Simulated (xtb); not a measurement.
Run report: CH₄ClSeSi, geometry relaxation (part 1 of 2)

CH₄ClSeSi, multiplicity 2, computed with GFN2-xTB (xtb 6.7.1).

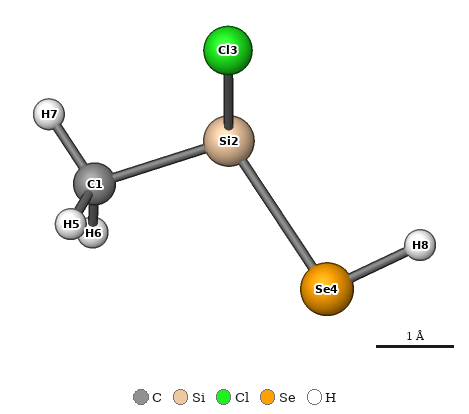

*The input geometry (ball-and-stick view, seen at a tilt; atoms are numbered from 1 in the order of the input).*

### Input (struc.xyz)
```
8

C      0.41829000     1.10894000    -0.61082000
Si     0.44905000    -0.62143000     0.13631000
Cl     0.93703000    -0.52127000     2.11674000
Se    -1.69847000    -1.53489000    -0.12874000
H     -0.30477000     1.61950000    -0.05304000
H      0.12429000     1.10235000    -1.57898000
H      1.46939000     1.51282000    -0.59666000
H     -1.50574000    -2.76009000     0.45824000
```

### File xcontrol
```
$opt
   hessian=old
$end
```

Run as:
```bash
xtb struc.xyz --gfn 2 --chrg 0 --uhf 1 -o normal --input xcontrol | tee out.txt
```

### The program's output
```
* xtb version 6.7.1
   ID    Z sym.   atoms
    1    6 C      1
    2   14 Si     2
    3   17 Cl     3
    4   34 Se     4
    5    1 H      5-8

           -------------------------------------------------
          |                Calculation Setup                |
           -------------------------------------------------

          program call               : xtb struc.xyz --gfn 2 --chrg 0 --uhf 1 -o normal --input xcontrol
          coordinate file            : struc.xyz
          omp threads                :                     1

           -------------------------------------------------
          |                 G F N 2 - x T B                 |
           -------------------------------------------------

      * Hamiltonian:
        H0-scaling (s, p, d)           1.850000    2.230000    2.230000
        zeta-weighting                 0.500000
      * Dispersion:
        s8                             2.700000
        a1                             0.520000
        a2                             5.000000
        s9                             5.000000
      * Repulsion:
        kExp                           1.500000    1.000000
        rExp                           1.000000
      * Coulomb:
        alpha                          2.000000
        third order                    shell-resolved
        anisotropic                    true
        a3                             3.000000
        a5                             4.000000
        cn-shift                       1.200000
        cn-exp                         4.000000
        max-rad                        5.000000

          ...................................................
          :                      SETUP                      :
          :.................................................:
          :  # basis functions                  38          :
          :  # atomic orbitals                  35          :
          :  # shells                           15          :
          :  # electrons                        25          :
          :  max. iterations                   250          :
          :  Hamiltonian                  GFN2-xTB          :
          :  restarted?                      false          :
          :  GBSA solvation                  false          :
          :  PC potential                    false          :
          :  electronic temp.          300.0000000     K    :
          :  accuracy                    1.0000000          :
          :  -> integral cutoff          0.2500000E+02      :
          :  -> integral neglect         0.1000000E-07      :
          :  -> SCF convergence          0.1000000E-05 Eh   :
          :  -> wf. convergence          0.1000000E-03 e    :
          :  Broyden damping             0.4000000          :
          :  net charge                          0          :
          :  unpaired electrons                  1          :
          ...................................................

 iter      E             dE          RMSdq      gap      omega  full diag
   1    -13.6644400 -0.136644E+02  0.815E+00    2.97       0.0  T
   2    -13.7190328 -0.545928E-01  0.305E+00    3.24       1.0  T
   3    -13.7293619 -0.103291E-01  0.247E+00    3.20       1.0  T
   4    -13.7293189  0.429447E-04  0.153E+00    3.29       1.0  T
   5    -13.7369519 -0.763299E-02  0.483E-01    3.26       1.0  T
   6    -13.7370202 -0.682672E-04  0.150E-01    3.27       1.0  T
   7    -13.7370387 -0.185580E-04  0.103E-01    3.27       1.0  T
   8    -13.7370607 -0.219617E-04  0.527E-02    3.27       1.0  T
   9    -13.7370684 -0.766164E-05  0.396E-02    3.27       1.0  T
  10    -13.7370720 -0.362524E-05  0.365E-02    3.28       1.0  T
  11    -13.7370751 -0.309981E-05  0.945E-03    3.28       3.7  T
  12    -13.7370751 -0.288232E-07  0.339E-03    3.28      10.4  T
  13    -13.7370751 -0.694965E-08  0.148E-03    3.28      23.9  T
  14    -13.7370751  0.311077E-09  0.116E-03    3.28      30.6  T
  15    -13.7370751 -0.328989E-08  0.518E-04    3.28      68.3  T
  16    -13.7370751 -0.300654E-09  0.150E-04    3.28     236.4  T

   *** convergence criteria satisfied after 16 iterations ***

         #    Occupation            Energy/Eh            Energy/eV
      -------------------------------------------------------------
         1        2.0000           -1.0663962             -29.0181
       ...           ...                  ...                  ...
         7        2.0000           -0.4803432             -13.0708
         8        2.0000           -0.4585298             -12.4772
         9        2.0000           -0.4509942             -12.2722
        10        2.0000           -0.4489424             -12.2163
        11        2.0000           -0.4149075             -11.2902
        12        2.0000           -0.3869116             -10.5284
        13        1.0000           -0.3308033              -9.0016 (HOMO)
        14                         -0.2104020              -5.7253 (LUMO)
        15                         -0.1924961              -5.2381
        16                         -0.1583978              -4.3102
        17                         -0.1531739              -4.1681
        18                         -0.0510317              -1.3886
       ...                                ...                  ...
        35                          1.1468851              31.2083
      -------------------------------------------------------------
                  HL-Gap            0.1204013 Eh            3.2763 eV
             Fermi-level           -0.3147301 Eh           -8.5642 eV

 SCC (total)                   0 d,  0 h,  0 min,  0.018 sec
 SCC setup                      ...        0 min,  0.000 sec (  0.660%)
 Dispersion                     ...        0 min,  0.000 sec (  0.218%)
 classical contributions        ...        0 min,  0.000 sec (  0.085%)
 integral evaluation            ...        0 min,  0.002 sec ( 10.284%)
 iterations                     ...        0 min,  0.012 sec ( 69.772%)
 molecular gradient             ...        0 min,  0.003 sec ( 17.927%)
 printout                       ...        0 min,  0.000 sec (  0.998%)

         :::::::::::::::::::::::::::::::::::::::::::::::::::::
         ::                     SUMMARY                     ::
         :::::::::::::::::::::::::::::::::::::::::::::::::::::
         :: total energy             -13.636286709544 Eh    ::
         :: gradient norm              0.102927682351 Eh/a0 ::
         :: HOMO-LUMO gap              3.276285458775 eV    ::
         ::.................................................::
         :: SCC energy               -13.737069991247 Eh    ::
         :: -> isotropic ES            0.021112543940 Eh    ::
         :: -> anisotropic ES         -0.001605094717 Eh    ::
         :: -> anisotropic XC          0.002102336995 Eh    ::
         :: -> dispersion             -0.006086757011 Eh    ::
         :: repulsion energy           0.100783281703 Eh    ::
         :: add. restraining           0.000000000000 Eh    ::
         :: total charge              -0.000000000000 e     ::
         :::::::::::::::::::::::::::::::::::::::::::::::::::::

      -----------------------------------------------------------
     |                   =====================                   |
     |                        A N C O P T                        |
     |                   =====================                   |
     |               Approximate Normal Coordinate               |
     |                Rational Function Optimizer                |
      -----------------------------------------------------------
      -----------------------------------------------------------
     |                   =====================                   |
     |                        A N C O P T                        |
     |                   =====================                   |
     |               Approximate Normal Coordinate               |
     |                Rational Function Optimizer                |
      -----------------------------------------------------------

          ...................................................
          :                      SETUP                      :
          :.................................................:
          :   optimization level            normal          :
          :   max. optcycles                   200          :
          :   ANC micro-cycles                  20          :
          :   degrees of freedom                18          :
          :.................................................:
          :   RF solver                   davidson          :
          :   write xtbopt.log                true          :
          :   linear?                        false          :
          :   energy convergence         0.5000000E-05 Eh   :
          :   grad. convergence          0.1000000E-02 Eh/α :
          :   maxmium RF displ.          1.0000000          :
          :   Hlow (freq-cutoff)         0.1000000E-01      :
          :   Hmax (freq-cutoff)         5.0000000          :
          :   S6 in model hess.         20.0000000          :
          ...................................................

generating ANC from exact Hessian ...
Using Lindh-Hessian (1995)
 Shifting diagonal of input Hessian by    1.0262566295690671E-002
 Lowest  eigenvalues of input Hessian
    0.010000    0.000000    0.000000    0.000000    0.000000    0.000000
    0.000000    0.011611    0.012173    0.013094    0.014298    0.016624
    0.044841    0.064945    0.095254    0.131471    0.143605    0.192714
 Highest eigenvalues
    0.322704    0.423997    0.716124    0.877879    1.196203    1.304822

........................................................................
.............................. CYCLE    1 ..............................
........................................................................

 iter      E             dE          RMSdq      gap      omega  full diag
   1    -13.7370751 -0.137371E+02  0.352E-05    3.28       0.0  T
   2    -13.7370751 -0.563105E-12  0.261E-05    3.28    1355.6  T
   3    -13.7370751 -0.685674E-12  0.143E-05    3.28    2471.7  T
     SCC iter.                  ...        0 min,  0.002 sec
     gradient                   ...        0 min,  0.003 sec
 * total energy  :   -13.6362867 Eh     change       -0.3528022E-10 Eh
   gradient norm :     0.1029274 Eh/α   predicted     0.0000000E+00 (-100.00%)
   displ. norm   :     0.2812987 α      lambda       -0.1659307E-01
   maximum displ.:     0.1497261 α      in ANC's #10, #4, #11, ...

........................................................................
.............................. CYCLE    2 ..............................
........................................................................

 iter      E             dE          RMSdq      gap      omega  full diag
   1    -13.7284892 -0.137285E+02  0.826E-01    3.20       0.0  T
   2    -13.7285336 -0.444289E-04  0.515E-01    3.20       1.0  T
   3    -13.7284719  0.616855E-04  0.194E-01    3.21       1.0  T
   4    -13.7285533 -0.813195E-04  0.124E-01    3.21       1.0  T
   5    -13.7285695 -0.162547E-04  0.465E-02    3.21       1.0  T
   6    -13.7285711 -0.156386E-05  0.248E-02    3.21       1.4  T
   7    -13.7285713 -0.189793E-06  0.168E-02    3.21       2.1  T
   8    -13.7285716 -0.290878E-06  0.587E-03    3.21       6.0  T
   9    -13.7285716 -0.720065E-07  0.443E-03    3.21       8.0  T
  10    -13.7285717 -0.343331E-07  0.340E-03    3.21      10.4  T
  11    -13.7285717 -0.250279E-07  0.134E-03    3.21      26.5  T
  12    -13.7285717 -0.422118E-08  0.404E-04    3.21      87.6  T
  13    -13.7285717 -0.399337E-09  0.221E-04    3.21     159.8  T
     SCC iter.                  ...        0 min,  0.005 sec
     gradient                   ...        0 min,  0.003 sec
 * total energy  :   -13.6460787 Eh     change       -0.9791944E-02 Eh
   gradient norm :     0.0259309 Eh/α   predicted    -0.8953029E-02 (  -8.57%)
   displ. norm   :     0.1763340 α      lambda       -0.1781320E-02
   maximum displ.:     0.0924286 α      in ANC's #3, #6, #5, ...

........................................................................
.............................. CYCLE    3 ..............................
........................................................................

 iter      E             dE          RMSdq      gap      omega  full diag
   1    -13.7266131 -0.137266E+02  0.344E-01    3.14       0.0  T
   2    -13.7266209 -0.777015E-05  0.217E-01    3.13       1.0  T
   3    -13.7266132  0.769192E-05  0.823E-02    3.14       1.0  T
   4    -13.7266248 -0.116605E-04  0.459E-02    3.13       1.0  T
   5    -13.7266245  0.364323E-06  0.336E-02    3.13       1.1  T
   6    -13.7266261 -0.167275E-05  0.162E-02    3.13       2.2  T
   7    -13.7266263 -0.123974E-06  0.602E-03    3.13       5.9  T
   8    -13.7266263 -0.431269E-07  0.232E-03    3.13      15.3  T
   9    -13.7266263 -0.819344E-08  0.114E-03    3.13      30.9  T
  10    -13.7266263 -0.234985E-08  0.757E-04    3.13      46.7  T
  11    -13.7266263 -0.133230E-08  0.502E-04    3.13      70.4  T
     SCC iter.                  ...        0 min,  0.004 sec
     gradient                   ...        0 min,  0.003 sec
 * total energy  :   -13.6467975 Eh     change       -0.7188532E-03 Eh
   gradient norm :     0.0074597 Eh/α   predicted    -0.9183538E-03 (  27.75%)
   displ. norm   :     0.0913308 α      lambda       -0.3251428E-03
   maximum displ.:     0.0503612 α      in ANC's #4, #2, #3, ...

........................................................................
.............................. CYCLE    4 ..............................
........................................................................

 iter      E             dE          RMSdq      gap      omega  full diag
   1    -13.7259105 -0.137259E+02  0.229E-01    3.17       0.0  T
   2    -13.7259174 -0.690441E-05  0.153E-01    3.18       1.0  T
   3    -13.7259129  0.450480E-05  0.694E-02    3.18       1.0  T
   4    -13.7259205 -0.758865E-05  0.345E-02    3.18       1.0  T
   5    -13.7259200  0.560673E-06  0.328E-02    3.18       1.1  T
   6    -13.7259213 -0.135367E-05  0.162E-02    3.18       2.2  T
   7    -13.7259215 -0.188750E-06  0.510E-03    3.18       6.9  T
   8    -13.7259215 -0.443358E-07  0.206E-03    3.18      17.2  T
   9    -13.7259216 -0.710376E-08  0.106E-03    3.18      33.3  T
  10    -13.7259216 -0.211655E-08  0.791E-04    3.18      44.7  T
  11    -13.7259216 -0.152114E-08  0.522E-04    3.18      67.7  T
     SCC iter.                  ...        0 min,  0.005 sec
     gradient                   ...        0 min,  0.003 sec
 * total energy  :   -13.6469124 Eh     change       -0.1149081E-03 Eh
   gradient norm :     0.0031057 Eh/α   predicted    -0.1639265E-03 (  42.66%)
   displ. norm   :     0.0250339 α      lambda       -0.4162841E-04
   maximum displ.:     0.0158573 α      in ANC's #2, #9, #4, ...

........................................................................
.............................. CYCLE    5 ..............................
........................................................................

 iter      E             dE          RMSdq      gap      omega  full diag
   1    -13.7262089 -0.137262E+02  0.639E-02    3.17       0.0  T
   2    -13.7262094 -0.470059E-06  0.409E-02    3.17       1.0  T
   3    -13.7262093  0.472045E-07  0.163E-02    3.17       2.2  T
   4    -13.7262095 -0.223025E-06  0.954E-03    3.17       3.7  T
   5    -13.7262095  0.529885E-07  0.897E-03    3.17       3.9  T
   6    -13.7262096 -0.103263E-06  0.431E-03    3.17       8.2  T
   7    -13.7262096 -0.984613E-08  0.121E-03    3.17      29.1  T
   8    -13.7262096 -0.212109E-08  0.502E-04    3.17      70.4  T
   9    -13.7262096 -0.549715E-09  0.269E-04    3.17     131.4  T
     SCC iter.                  ...        0 min,  0.004 sec
     gradient                   ...        0 min,  0.003 sec
 * total energy  :   -13.6469358 Eh     change       -0.2333573E-04 Eh
   gradient norm :     0.0009569 Eh/α   predicted    -0.2082835E-04 ( -10.74%)
   displ. norm   :     0.0232836 α      lambda       -0.5012073E-05
   maximum displ.:     0.0129701 α      in ANC's #6, #2, #3, ...

........................................................................
.............................. CYCLE    6 ..............................
........................................................................
```

Time and hardware: the xtb run behind this (8 atoms in its input) took 0.13 s on one thread of Intel Xeon at 2.7 GHz. The host was shared, so the time is rough.
